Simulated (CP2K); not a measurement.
# 80SiO₂–10CaO–10Al₂O₃ (mol %) glass: distribution of bond angles

An 80SiO₂–10CaO–10Al₂O₃ (mol %) glass at 2.47 g/cm³. The cell comes from a melt at 4000 K, run with the pair potential of Pedone and co-workers (2006) and cooled to 300 K at 60 K/ps. After that cell and atoms were relaxed with PBE in CP2K, which took the density from 2.41 to 2.47 g/cm³.

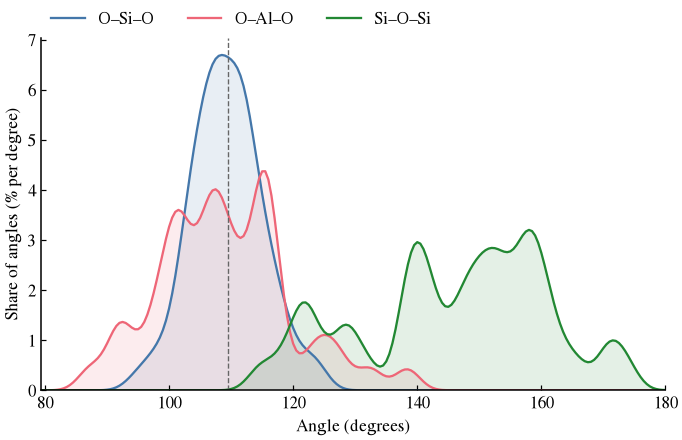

The O–Si–O angles average 109.4° with a standard deviation of 5.7°; every Si atom has four neighbours, and a regular tetrahedron has 109.5° (dashed). The O–Al–O angles average 109.1° with a standard deviation of 10.6°; every Al atom has four neighbours, and a regular tetrahedron has 109.5° (dashed). The Si–O–Si angles average 145.9° with a standard deviation of 14.9°. The curves are smoothed by 2°.

Unless a measurement is named, the values are calculated.

Cost of the run (CP2K, relaxation, PBE, CaAl2Si8O20, 124 atoms, k-mesh 1×1×1, basis DZVP-MOLOPT-SR-GTH): 29 min of wall time on 4 MPI ranks of Arm Neoverse V1, shared host.
